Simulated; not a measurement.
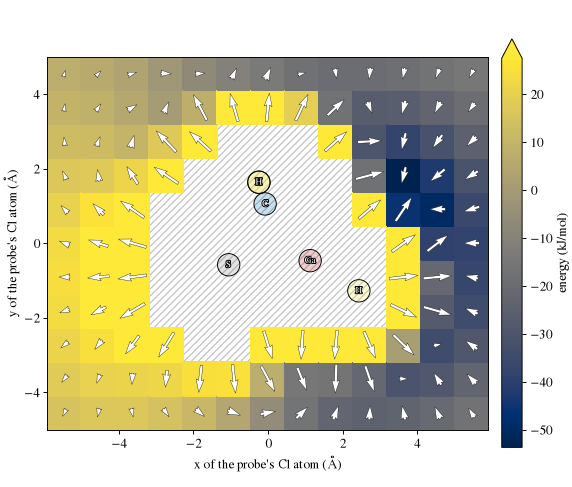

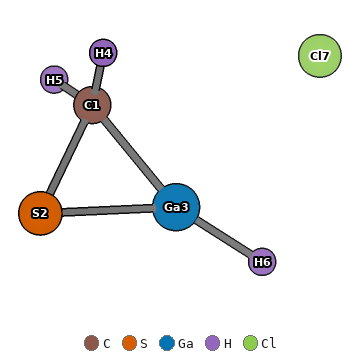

Energy landscape of CH₃GaS (SMILES [CH2]1[S][GaH]1) with the probe Cl-. The probe is moved over the molecule's main plane. First axis: x of the probe's Cl atom. Second axis: y of the probe's Cl atom. Nothing is relaxed (molecule and probe rigid). The scan uses a 13 × 11 grid. At 37 points there is no value (left out of the scan, as a rule where atoms come close). Points are written as (first, second). All energies are given in kJ/mol relative to molecule and probe far apart, each relaxed in its own basis (no counterpoise correction). Level of theory: RHF/def2-SVPD.

The picture shows one coloured cell a grid point, arrows along the force (downhill), their lengths compressed, labelled circles for the molecule's atoms, projected on the plane, one colour for all values above the top of the scale, hatched blanks where no value was computed. The second picture is the structure at the lowest point.

Q: Summarise what can be read from the map.

A: The lowest grid point is at (3.64 Å, 1.82 Å) [nearest 1 Ga at 3.40 Å and 1 H at 3.32 Å], −54 kJ/mol from molecule and probe far apart, each relaxed in its own basis (no counterpoise correction). The highest grid point, (3.64 Å, −0.91 Å) [nearest 1 H at 1.26 Å], lies 352 kJ/mol above the lowest.

Each point was launched as `dft run input.yaml --threads 1 --pin off --max-ram 2560MiB --backend cpu --events-out ev --progress --plain --runs-dir out`. The whole map (106 points run) took 8.7 min on 1 thread of Arm Neoverse V2, on a shared host.
